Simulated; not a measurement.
# As: a trial structure relaxed, part 2 of 3

The task: take a trial cell of As to zero force and stress.

DFT PBE+D3(BJ), scalar-relativistic, plane waves, PAW. Earlier steps stand in the parts before.

## Step 3: A loose first relaxation

Input file input.yaml:

```yaml
crystal:
  lattice:
    - [3.759499, 0.0, 0.0]
    - [-1.879749, 3.255822, 0.0]
    - [0.0, 0.0, 20.0]
  atoms:
    - { symbol: As, position: [0.66666667, 0.33333333, 0.419] }
    - { symbol: As, position: [0.33333333, 0.66666667, 0.35534286] }
    - { symbol: As, position: [0.33333333, 0.66666667, 0.581] }
    - { symbol: As, position: [0.66666667, 0.33333333, 0.64465714] }
  periodic: [true, true, false]
basis:
  ecutwfc: 420
kpoints:
  mp_grid: { grid: [6, 6, 1] }
hamiltonian:
  xc: pbe
  dispersion: d3bj
scf:
  occupations: { method: gaussian, width: 0.1 }
  lower_state_search: "off"
output:
  forces: true
  stress: true
  eigenvalues: true
relax:
  adjacent_minimum: "off"
  f_tol: 0.04
  max_steps: 70
  cell: { stress_2d_tol: 0.16 }
```

The run is started by

```
dft run input.yaml --threads 1 --pin off --max-ram 2048MiB --backend cpu --events-out ev --progress --plain --runs-dir out
```

Output:

```text
Warning: crystal.periodic: the lattice vector that does not repeat stood 0.000° off the slab's normal, 20.000 Å along it as the deck builds it. The run solves the slab on a vector along the normal, 35.373 Å long, with every atom where it was (on the deck's vector they left 14.21 Å outside them, and the widest stretch free of ions among them is 3.24 Å). A fractional position that the run reports is one of the run's cell, which starts as this one, and not of the deck's: it goes into a deck with that cell's vectors. The slab on that cell runs as it stands in a deck that lists each atom with its symbol and moment, types crystal.periodic and leaves out crystal.checkpoint, crystal.saddle_side, crystal.structure_sha256, crystal.space_group, crystal.setting, crystal.reduce_to_primitive, crystal.supercell, crystal.defects and each atom's wyckoff. Where those keys changed the vectors of the plane, lay the indices of each lattice_plane and lattice_line anew on these rows. Along the normal they count this vector already. An outside_sphere can name other atoms there (type this run's as sites). In the order of the run's atom list the slab is: crystal.lattice: [[3.759499, 0.0, 0.0], [-1.879749, 3.255822, 0.0], [0.0, -0.0, 35.372571199999996]]; position: [0.6666666700000001, 0.33333333, 0.23690672506159238]; position: [0.3333333300000001, 0.66666667, 0.20091435140004754]; position: [0.3333333300000001, 0.66666667, 0.3285031199541413]; position: [0.6666666700000001, 0.33333333, 0.3644954936156861];
Warning: RAYON_NUM_THREADS=1 ignored (pool sized by the plan → 1); use --threads N
crystal.periodic: the lattice vector that does not repeat stood 0.000° off the slab's normal, 20.000 Å along it as the deck builds it. The run solves the slab on a vector along the normal, 35.373 Å long, with every atom where it was (on the deck's vector they left 14.21 Å outside them, and the widest stretch free of ions among them is 3.24 Å). A fractional position that the run reports is one of the run's cell, which starts as this one, and not of the deck's: it goes into a deck with that cell's vectors. The slab on that cell runs as it stands in a deck that lists each atom with its symbol and moment, types crystal.periodic and leaves out crystal.checkpoint, crystal.saddle_side, crystal.structure_sha256, crystal.space_group, crystal.setting, crystal.reduce_to_primitive, crystal.supercell, crystal.defects and each atom's wyckoff. Where those keys changed the vectors of the plane, lay the indices of each lattice_plane and lattice_line anew on these rows. Along the normal they count this vector already. An outside_sphere can name other atoms there (type this run's as sites). In the order of the run's atom list the slab is: crystal.lattice: [[3.759499, 0.0, 0.0], [-1.879749, 3.255822, 0.0], [0.0, -0.0, 35.372571199999996]]; position: [0.6666666700000001, 0.33333333, 0.23690672506159238]; position: [0.3333333300000001, 0.66666667, 0.20091435140004754]; position: [0.3333333300000001, 0.66666667, 0.3285031199541413]; position: [0.6666666700000001, 0.33333333, 0.3644954936156861];
Engine: dft, aarch64-unknown-linux-gnu
Pseudopotentials: kind: paw
Pseudopotential: As, paw, valence charge 15, recommended cutoff 420 eV (normal), As.paw
Functional definition: PBE
  parameter kappa = 0.804
  parameter beta = 0.06672455060314922
  exchange = pbe_x(kappa = kappa, mu = beta*pi^2/3)
  correlation = pbe_c(beta = beta)
Crystal: 4 atoms, lattice volume = 432.969 Å³
Basis set: ecut = 420 eV, 8507 PW (Γ), exchange–correlation on 54×54×480 points (8 copies of the dense FFT grid, shifted against one another)
Bands: 36, of which v1, the nominal top of the filled ones, is band 30 counted from 1 (29 counted from 0)
Symmetry: 12 space group operations
Space group: P-3m1 (ITA 164), of the structure as read, at distance tolerance 7.6e-5 Å
k-points: 7 of 36
Non-local potential: As, projectors of the file, l = 0: 2, l = 1: 2, l = 2: 3, l = 3: 1
PAW form: soft (Blöchl's): semilocal exchange-correlation on the pseudo side does not see the compensation charge
PAW one-centre angular grid: As, 590 points (default); XC on 64 Gauss nodes
Initial density: superposition of atomic densities (neutral atoms: chi_scale 0, normalization atom), corrected by the library's trained network
Initial wavefunctions: pseudopotential atomic-orbital guess
Functional: x = pbe(κ = 0.804, μ = 0.2195149727645171), c = pbe(β = 0.06672455060314922)
SCF iter   1: F=—  HF=-19425.333663 eV  |F-HF|=—  |Δ(HF+E_count)|=         —  Δρ=9.32e-4  dr2=2.98e-2  ethr=1.77e-3  ⟨swp⟩=10.0  Hψ=1234  notcnv=0
preconditioner: auto → LDOS  [insulator: Δε(μ)=0.269 eV  Ē_g=8.612 eV  σ=0.100 eV  W_gap=0.92  n_scr=52 (ndim 8)  ℏωp=8.0 eV  f_vac=0.731  D(μ)=0.23/eV (n_scr^D=2)  ε∞_Penn≈1.9  β→1.0]
SCF iter   2: F=—  HF=-19425.349634 eV  |F-HF|=—  |Δ(HF+E_count)|=   1.60e-2  Δρ=2.00e-3  dr2=1.59e-1  ethr=4.96e-5  ⟨swp⟩=3.0  Hψ=467  notcnv=0  defer=10
SCF iter   3: F=—  HF=-19425.329198 eV  |F-HF|=—  |Δ(HF+E_count)|=   2.04e-2  Δρ=3.26e-4  dr2=2.62e-3  ethr=4.96e-5  ⟨swp⟩=3.0  Hψ=360  notcnv=0  defer=10
SCF iter   4: F=—  HF=-19425.328777 eV  |F-HF|=—  |Δ(HF+E_count)|=   4.22e-4  Δρ=3.55e-5  dr2=1.36e-5  ethr=4.36e-6  ⟨swp⟩=3.0  Hψ=343  notcnv=0  defer=10
SCF iter   5: F=—  HF=-19425.328798 eV  |F-HF|=—  |Δ(HF+E_count)|=   2.13e-5  Δρ=1.18e-5  dr2=1.33e-6  ethr=2.26e-8  ⟨swp⟩=3.6  Hψ=536  notcnv=0  defer=3
SCF iter   6: F=—  HF=-19425.328798 eV  |F-HF|=—  |Δ(HF+E_count)|=   1.29e-7  Δρ=3.16e-6  dr2=2.65e-7  ethr=2.22e-9  ⟨swp⟩=3.0  Hψ=493  notcnv=0  defer=3
SCF iter   7: F=-19425.328798 eV  HF=-19425.328798 eV  |F-HF|=2.63e-9  |Δ(HF+E_count)|=   8.77e-9  Δρ=9.91e-7  dr2=1.13e-8  ethr=1.67e-10  ⟨swp⟩=12.7  Hψ=1320  notcnv=0
SCF 1 converged in 7 iterations: F = -19425.328798 eV  dr2 = 1.13e-8
relax step   1: F+E_penalty+E_count = -19425.32879769 eV  Δ(F+E_penalty+E_count) = +0.000e0 eV  max|allowed force component| = 8.610e-1 eV/Å  Δτ_max = 0.0000 Å  P = -3.693 N/m  Ω = 432.969 Å³  fix = [c, alpha, beta]  reactions: c -0.000 N/m  (7 SCF iters, dr2 threshold 1.00e-7 eV, accepted)
Crystal: 4 atoms, lattice volume = 400.850 Å³
Basis set: ecut = 420 eV, 7739 PW (Γ), exchange–correlation on 54×54×480 points (8 copies of the dense FFT grid, shifted against one another)
Initial density: handed on by an earlier stage of this run
Initial wavefunctions: those handed on with the density
iter 1 solved again at ethr=2.41e-4 eV; its pass at ethr=3.10e-3 eV (dr2=1.45e-1 eV) is discarded
SCF iter   1: F=—  HF=-19425.447310 eV  |F-HF|=—  |Δ(HF+E_count)|=         —  Δρ=5.51e-3  dr2=1.48e-1  ethr=2.41e-4  ⟨swp⟩=2.0  Hψ=1512  notcnv=0
preconditioner: auto → Resta (q_TF=auto, 1.988 Å⁻¹)  ε∞=2.0  [insulator: Δε(μ)=0.712 eV  Ē_g=8.502 eV  σ=0.100 eV  W_gap=1.00  n_scr=22 (ndim 8)  ℏωp=8.3 eV  f_vac=0.728  D(μ)=0.00/eV (n_scr^D=0)  ε∞_Penn≈2.0  vacuum switching on, ρ_ref=5.2e-3 e/Å³]
SCF iter   2: F=—  HF=-19425.406577 eV  |F-HF|=—  |Δ(HF+E_count)|=   4.07e-2  Δρ=2.53e-3  dr2=1.89e-2  ethr=2.41e-4  ⟨swp⟩=2.7  Hψ=369  notcnv=0
SCF iter   3: F=—  HF=-19425.406868 eV  |F-HF|=—  |Δ(HF+E_count)|=   2.91e-4  Δρ=1.17e-3  dr2=3.01e-2  ethr=3.15e-5  ⟨swp⟩=3.4  Hψ=467  notcnv=0
SCF iter   4: F=—  HF=-19425.404084 eV  |F-HF|=—  |Δ(HF+E_count)|=   2.78e-3  Δρ=6.22e-4  dr2=2.96e-3  ethr=3.15e-5  ⟨swp⟩=2.3  Hψ=311  notcnv=0
SCF iter   5: F=—  HF=-19425.403975 eV  |F-HF|=—  |Δ(HF+E_count)|=   1.09e-4  Δρ=1.31e-4  dr2=6.41e-5  ethr=4.94e-6  ⟨swp⟩=2.3  Hψ=311  notcnv=0
SCF iter   6: F=—  HF=-19425.403991 eV  |F-HF|=—  |Δ(HF+E_count)|=   1.61e-5  Δρ=3.78e-5  dr2=9.04e-6  ethr=1.07e-7  ⟨swp⟩=2.9  Hψ=503  notcnv=0
SCF iter   7: F=—  HF=-19425.403993 eV  |F-HF|=—  |Δ(HF+E_count)|=   2.32e-6  Δρ=9.03e-6  dr2=5.45e-7  ethr=1.51e-8  ⟨swp⟩=3.9  Hψ=549  notcnv=0
SCF iter   8: F=-19425.403993 eV  HF=-19425.403993 eV  |F-HF|=2.25e-8  |Δ(HF+E_count)|=   2.88e-7  Δρ=3.05e-6  dr2=5.39e-8  ethr=6.67e-10  ⟨swp⟩=8.9  Hψ=1234  notcnv=0
SCF 2 converged in 8 iterations: F = -19425.403993 eV  dr2 = 5.39e-8
relax step   2: F+E_penalty+E_count = -19425.40399330 eV  Δ(F+E_penalty+E_count) = -7.520e-2 eV  max|allowed force component| = 1.367e0 eV/Å  Δτ_max = 0.1925 Å  P = -2.460 N/m  Ω = 400.850 Å³  energy of the carried Pulay correction = +9.617e-4 eV  fix = [c, alpha, beta]  reactions: c -0.000 N/m  (8 SCF iters, dr2 threshold 4.00e-7 eV, accepted)
Crystal: 4 atoms, lattice volume = 407.893 Å³
Basis set: ecut = 420 eV, 7871 PW (Γ), exchange–correlation on 54×54×480 points (8 copies of the dense FFT grid, shifted against one another)
iter 1 solved again at ethr=1.28e-4 eV; its pass at ethr=3.10e-3 eV (dr2=7.69e-2 eV) is discarded
SCF iter   1: F=—  HF=-19425.545441 eV  |F-HF|=—  |Δ(HF+E_count)|=         —  Δρ=5.43e-3  dr2=7.62e-2  ethr=1.28e-4  ⟨swp⟩=2.0  Hψ=1417  notcnv=0
preconditioner: auto → Resta (q_TF=auto, 1.982 Å⁻¹)  ε∞=1.9  [insulator: Δε(μ)=0.644 eV  Ē_g=8.743 eV  σ=0.100 eV  W_gap=1.00  n_scr=22 (ndim 8)  ℏωp=8.2 eV  f_vac=0.742  D(μ)=0.00/eV (n_scr^D=0)  ε∞_Penn≈1.9  vacuum switching on, ρ_ref=5.5e-3 e/Å³]
SCF iter   2: F=—  HF=-19425.537440 eV  |F-HF|=—  |Δ(HF+E_count)|=   8.00e-3  Δρ=2.72e-3  dr2=2.21e-2  ethr=1.27e-4  ⟨swp⟩=2.3  Hψ=355  notcnv=0
SCF iter   3: F=—  HF=-19425.540925 eV  |F-HF|=—  |Δ(HF+E_count)|=   3.48e-3  Δρ=1.59e-3  dr2=3.68e-2  ethr=3.68e-5  ⟨swp⟩=2.7  Hψ=366  notcnv=0
SCF iter   4: F=—  HF=-19425.537298 eV  |F-HF|=—  |Δ(HF+E_count)|=   3.63e-3  Δρ=3.57e-4  dr2=3.66e-4  ethr=3.68e-5  ⟨swp⟩=2.7  Hψ=327  notcnv=0
SCF iter   5: F=—  HF=-19425.537396 eV  |F-HF|=—  |Δ(HF+E_count)|=   9.74e-5  Δρ=5.51e-5  dr2=1.25e-5  ethr=6.09e-7  ⟨swp⟩=3.0  Hψ=348  notcnv=0
SCF iter   6: F=—  HF=-19425.537401 eV  |F-HF|=—  |Δ(HF+E_count)|=   4.88e-6  Δρ=1.48e-5  dr2=1.03e-6  ethr=2.09e-8  ⟨swp⟩=3.4  Hψ=531  notcnv=0
SCF iter   7: F=-19425.537401 eV  HF=-19425.537401 eV  |F-HF|=3.74e-8  |Δ(HF+E_count)|=   5.18e-7  Δρ=4.55e-6  dr2=7.77e-8  ethr=6.67e-10  ⟨swp⟩=10.3  Hψ=1363  notcnv=0
SCF 3 converged in 7 iterations: F = -19425.537401 eV  dr2 = 7.77e-8
relax step   3: F+E_penalty+E_count = -19425.53740134 eV  Δ(F+E_penalty+E_count) = -1.334e-1 eV  max|allowed force component| = 2.442e-1 eV/Å  Δτ_max = 0.1943 Å  P = -1.737 N/m  Ω = 407.893 Å³  energy of the carried Pulay correction = +7.445e-4 eV  fix = [c, alpha, beta]  reactions: c -0.000 N/m  (7 SCF iters, dr2 threshold 4.00e-7 eV, accepted)
[... 11 lines left out ...]
relax step   4: F+E_penalty+E_count = -19425.56664527 eV  Δ(F+E_penalty+E_count) = -2.924e-2 eV  max|allowed force component| = 2.021e-1 eV/Å  Δτ_max = 0.0688 Å  P = -0.790 N/m  Ω = 399.923 Å³  energy of the carried Pulay correction = +9.905e-4 eV  fix = [c, alpha, beta]  reactions: c -0.000 N/m  (6 SCF iters, dr2 threshold 4.00e-7 eV, accepted)
[... 11 lines left out ...]
relax step   5: F+E_penalty+E_count = -19425.57592869 eV  Δ(F+E_penalty+E_count) = -9.283e-3 eV  max|allowed force component| = 3.194e-2 eV/Å  Δτ_max = 0.0531 Å  P = -0.090 N/m  Ω = 395.682 Å³  energy of the carried Pulay correction = +1.123e-3 eV  fix = [c, alpha, beta]  reactions: c -0.000 N/m  (6 SCF iters, dr2 threshold 4.00e-7 eV, accepted)
Basis set: ecut = 420 eV, 7607 PW (Γ), exchange–correlation on 50×50×480 points (8 copies of the dense FFT grid, shifted against one another)
Initial wavefunctions: pseudopotential atomic-orbital guess (no wavefunctions were taken with the density)
iter 1 solved again at ethr=1.81e-7 eV; its pass at ethr=3.10e-3 eV (dr2=1.09e-4 eV) is discarded
SCF iter   1: F=—  HF=-19425.574974 eV  |F-HF|=—  |Δ(HF+E_count)|=         —  Δρ=2.33e-5  dr2=6.58e-7  ethr=1.81e-7  ⟨swp⟩=5.7  Hψ=2211  notcnv=0
preconditioner: auto → Resta (q_TF=auto, 1.992 Å⁻¹)  ε∞=1.9  [insulator: Δε(μ)=0.758 eV  Ē_g=8.848 eV  σ=0.100 eV  W_gap=1.00  n_scr=22 (ndim 8)  ℏωp=8.3 eV  f_vac=0.733  D(μ)=0.00/eV (n_scr^D=0)  ε∞_Penn≈1.9  vacuum switching on, ρ_ref=5.7e-3 e/Å³]
SCF iter   2: F=—  HF=-19425.575005 eV  |F-HF|=—  |Δ(HF+E_count)|=   3.13e-5  Δρ=1.50e-5  dr2=3.61e-7  ethr=1.10e-9  ⟨swp⟩=3.1  Hψ=528  notcnv=0
SCF iter   3: F=—  HF=-19425.575005 eV  |F-HF|=—  |Δ(HF+E_count)|=   1.57e-7  Δρ=5.16e-6  dr2=3.81e-8  ethr=6.01e-10  ⟨swp⟩=2.0  Hψ=343  notcnv=0
SCF iter   4: F=—  HF=-19425.575006 eV  |F-HF|=—  |Δ(HF+E_count)|=   1.95e-8  Δρ=7.31e-7  dr2=9.09e-9  ethr=6.35e-11  ⟨swp⟩=2.7  Hψ=475  notcnv=0
SCF iter   5: F=—  HF=-19425.575006 eV  |F-HF|=—  |Δ(HF+E_count)|=  2.98e-10  Δρ=5.51e-7  dr2=7.39e-9  ethr=1.51e-11  ⟨swp⟩=2.9  Hψ=344  notcnv=0
SCF iter   6: F=—  HF=-19425.575006 eV  |F-HF|=—  |Δ(HF+E_count)|=  3.64e-10  Δρ=2.50e-7  dr2=1.22e-9  ethr=1.23e-11  ⟨swp⟩=1.9  Hψ=297  notcnv=0
SCF iter   7: F=-19425.575006 eV  HF=-19425.575006 eV  |F-HF|=2.18e-10  |Δ(HF+E_count)|=  1.02e-10  Δρ=6.23e-8  dr2=6.23e-11  ethr=1.00e-12  ⟨swp⟩=7.4  Hψ=1291  notcnv=0
SCF 6 converged in 7 iterations: F = -19425.575006 eV  dr2 = 6.23e-11
relax step   6: F+E_penalty+E_count = -19425.57500551 eV  Δ(F+E_penalty+E_count) = +9.232e-4 eV  max|allowed force component| = 3.190e-2 eV/Å  Δτ_max = 0.0000 Å  P = -0.095 N/m  Ω = 395.682 Å³  fix = [c, alpha, beta]  reactions: c -0.000 N/m  stress off target by 9.51e-2 N/m on what of the cell is left free  SCF on the basis re-selected at this cell (its energy is not comparable with the rows above)  (7 SCF iters)
basis re-selected at this cell: Δ(F+E_penalty+E_count) = +9.232e-4 eV, ΔP = -0.006 N/m vs the last step (what re-selecting the basis moved, of the pressure what is left beyond the Pulay correction that the steps carried, after the strain that the cell walked since its last selection, with what the two solves' SCF thresholds leave and, on support functions, any second-order correction that the steps lacked; it is no measure of the basis error at this ecutwfc). The dense FFT grid was sized anew with the basis: this SCF ran on 25×25×240 points, the steps before it on 27×27×240, so part of this shift can come from that change (see relax.cell in the input reference). This SCF's stress stands 9.51e-2 N/m from its target on what of the cell is left free (relax.cell.stress_2d_tol is 1.60e-1 N/m) and its largest allowed force component is 3.19e-2 eV/Å (relax.f_tol is 4.00e-2 eV/Å): within both
SCF converged after 7 iterations
Free energy (F): -19425.575006 eV
Harris-Foulkes:  -19425.575006 eV  (|F-HF|=2.18e-10)
Internal energy: -19425.575005 eV  (E = F + TS)
E sigma→0 (E₀):  -19425.575005 eV
Entropy (-TS):   -0.000000 eV (-0.000 meV/atom)
Fermi energy:    -4.520833 eV
--- Per-component energies (eV) ---
  E_band       = -1830.512137
  E_kinetic    = 409.338007
  E_local      = -187612.783973  (includes V_loc(G=0)·N_el)
  E_nonlocal   = -2682.957516
  E_hartree    = 93719.587055
  E_xc         = -316.060877
  E_vxc        = -315.507668  (∫ρ·V_xc dr)
  E_paw        = -7338.208598  (= ΣΔE_a)
  E_vpaw       = 932.223515  (= ΣTr[D̂ρ^β])
  E_aug_tail   = 0.000027  (compensation charges beyond the density's cutoff)
  E_ewald      = 84396.642203
  E_disp       = -1.131332  (pairwise vdW)
  E_smearing   = -0.000000  (= −TS)
  E_closure    = -0.000000  (closes the sum)
  Σ components = -19425.575006   (vs F -19425.575006, Δ=0.00e0)
--- Forces (eV/Å), atoms counted from 1 ---
  atom   1  As     0.00000000    -0.00000000    -0.03189605
  atom   2  As     0.00000000     0.00000000     0.01003138
  atom   3  As    -0.00000000     0.00000000     0.03189605
  atom   4  As     0.00000000    -0.00000000    -0.01003138
  max |Σ_I F_I| component: 5.78e-19 eV/Å
--- 2D stress c σ (N/m, compression-positive) ---
       -0.095075      -0.000000      -0.000000
       -0.000000      -0.095075      -0.000000
       -0.000000      -0.000000      -0.000000
  P = ½ c Tr σ = -0.0951 N/m
--- Band table (eV; the first three rows and the last of 7) ---
  k-point 0: bands = ["-40.5283", "-40.5283", "-40.5281", "-40.5281", "-40.4894", "-40.4894", "-40.4884", "-40.4884", "-40.4502", "-40.4500", "-40.4086", "-40.4086", "-40.4080", "-40.4080", "-40.3707", "-40.3704", "-40.3570", "-40.3570", "-40.3569", "-40.3569", "-19.0228", "-18.8209", "-13.1354", "-12.1173", "-6.7028", "-5.4578", "-5.4578", "-5.3110", "-5.3110", "-4.9694", "-3.4951", "-2.6196", "-1.8989", "-1.8989", "-1.8658", "-1.8658"]
  k-point 1: bands = ["-40.5275", "-40.5272", "-40.5211", "-40.5206", "-40.4873", "-40.4864", "-40.4843", "-40.4832", "-40.4487", "-40.4485", "-40.4118", "-40.4113", "-40.4096", "-40.4093", "-40.3733", "-40.3731", "-40.3643", "-40.3641", "-40.3576", "-40.3574", "-18.6517", "-18.4520", "-13.0262", "-12.2089", "-7.8138", "-7.5428", "-6.3306", "-6.1414", "-5.9707", "-4.9000", "-3.2423", "-2.7626", "-1.4070 (-1.4070°)", "-1.4056 (-1.4056°)", "-1.1171", "-0.7310"]
  k-point 2: bands = ["-40.5255", "-40.5252", "-40.5060", "-40.5056", "-40.4786", "-40.4777", "-40.4727", "-40.4714", "-40.4452", "-40.4442", "-40.4198", "-40.4195", "-40.4166", "-40.4163", "-40.3865", "-40.3864", "-40.3721", "-40.3719", "-40.3589", "-40.3585", "-17.5993", "-17.4090", "-13.4048", "-13.2453", "-9.5014", "-8.6866", "-7.0361", "-6.8476", "-6.3041", "-6.1190", "-4.1417", "-3.0959", "-1.8692", "-1.2241", "-0.7993", "-0.5058"]
  k-point 6: bands = ["-40.5259", "-40.5254", "-40.4861", "-40.4861", "-40.4699", "-40.4683", "-40.4548", "-40.4548", "-40.4521", "-40.4521", "-40.4321", "-40.4321", "-40.4230", "-40.4229", "-40.3953", "-40.3953", "-40.3770", "-40.3770", "-40.3617", "-40.3610", "-15.4163", "-15.4163", "-15.2711", "-15.2711", "-9.9202", "-9.6667", "-7.9519", "-7.9519", "-6.9493", "-6.9493", "-4.0459", "-2.7920", "-1.4434", "-1.4434", "0.2057", "0.2057"]
  ° read free of the cell's end (the report's vacuum.weakly_bound_levels)
--- Relaxed structure (5 steps of the walk, 5 accepted, 1 SCFs on fresh bases) ---
  F+E_penalty+E_count = -19425.57500551 eV   max|allowed force component| = 3.190e-2 eV/Å   (the final SCF, on the basis selected at the relaxed cell)
  cell:  # Å, volume = 395.6825 Å³
    - [3.593972665885212, -2.759650916611694e-7, -6.96304954909873e-97]
    - [-1.7969860939498261, 3.1124717671460216, 1.0141292425130237e-97]
    - [-6.551430391319466e-96, -2.6806782615522028e-96, 35.372571199999996]
  atoms:
    - { symbol: As, position: [0.6666666666666667, 0.3333333333333333, 0.24138100229390577] }
    - { symbol: As, position: [0.3333333333333335, 0.6666666666666666, 0.20209130312241388] }
    - { symbol: As, position: [0.3333333333333335, 0.6666666666666666, 0.32402884272182797] }
    - { symbol: As, position: [0.6666666666666667, 0.3333333333333333, 0.3633185418933199] }
```

Wall time 51 s (1 thread of Arm Neoverse V1, shared host); peak memory 0.55 GiB.

The steps of the relaxation:

```csv
step,energy from step 1 (eV/cell),largest force component (eV/Å),area (Å²)
1,0.0000,0.8610,12.240
2,-0.0752,1.3668,11.332
3,-0.2086,0.2442,11.531
4,-0.2378,0.2021,11.306
5,-0.2471,0.0319,11.186
6,-0.2462,0.0319,11.186
```

Step 1 is the start. The plane-wave basis is chosen anew at step 6, where the geometry repeats and the energy can jump. The program itself set the box along c to 35.4 Å, to cut off the images.

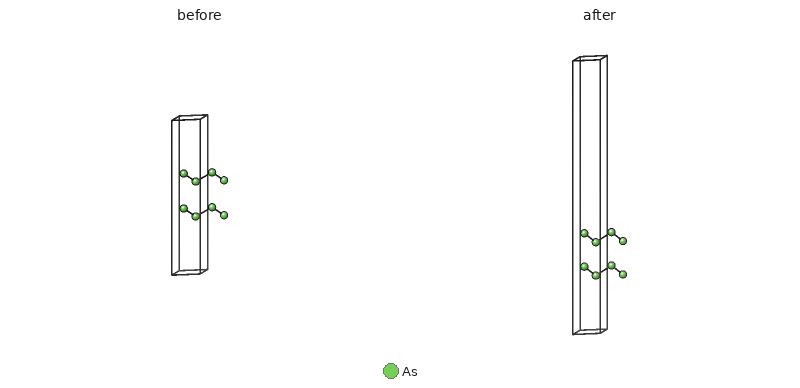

The sheet before (left) and after (right) the relaxation, at one scale.

```csv
,before,after
a (Å),3.759,3.594
b (Å),3.759,3.594
γ (°),120.0,120.0
area (Å²/atom),3.06,2.80
thickness between outermost nuclei (Å),5.79,5.70
shortest distance (Å),2.516,2.497
layer group,p-3m1 (No. 72),p-3m1 (No. 72)
```

(Part 2 of 3 ends here.)
